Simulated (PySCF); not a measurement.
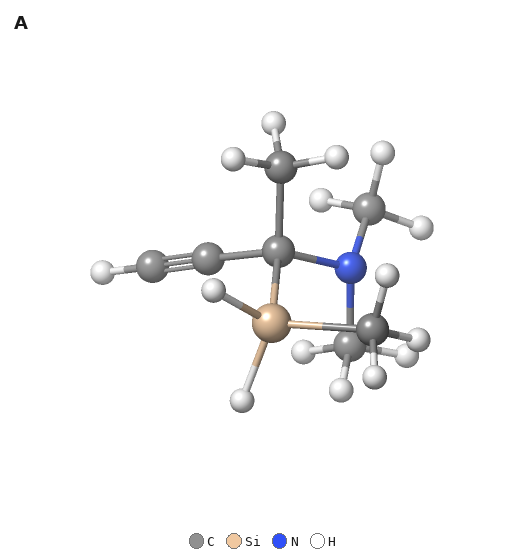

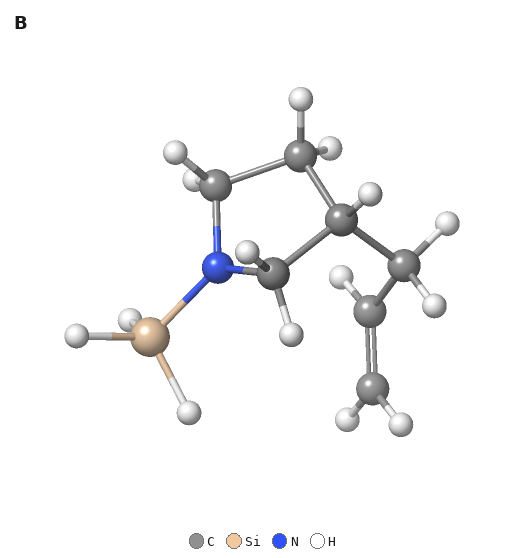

2 stationary structures of one formula. Geometries: GFN2-xTB. Electronic energies: PBE0/pcSseg-1 (PySCF 2.14.0), without zero-point energy. No frequency run is at hand to confirm each as a minimum. Each is one conformer, not always the lowest.

Are they conformers, stereoisomers or constitutional isomers?

They are constitutional isomers of C7H15NSi: A `C#C[C@@](C)([SiH2]C)N(C)C`, B `C=CC[C@H]1CCN([SiH3])C1`.

Which structure is the most stable?

B is lowest; A lies 40.7 kcal/mol above it.

The geometry is semi-empirical. Around Si such bond lengths and angles can be off by a tenth of an ångström or more and by several degrees, and values that hang on the shape move with them.

Cost: of two timed runs behind this (PBE0/pcSseg-1 NMR shielding; inputs of 24 atoms), the shorter took 1.9 min of wall time and the longer 2.1 min, on one thread of Arm Neoverse N1. The hosts were shared with other jobs.
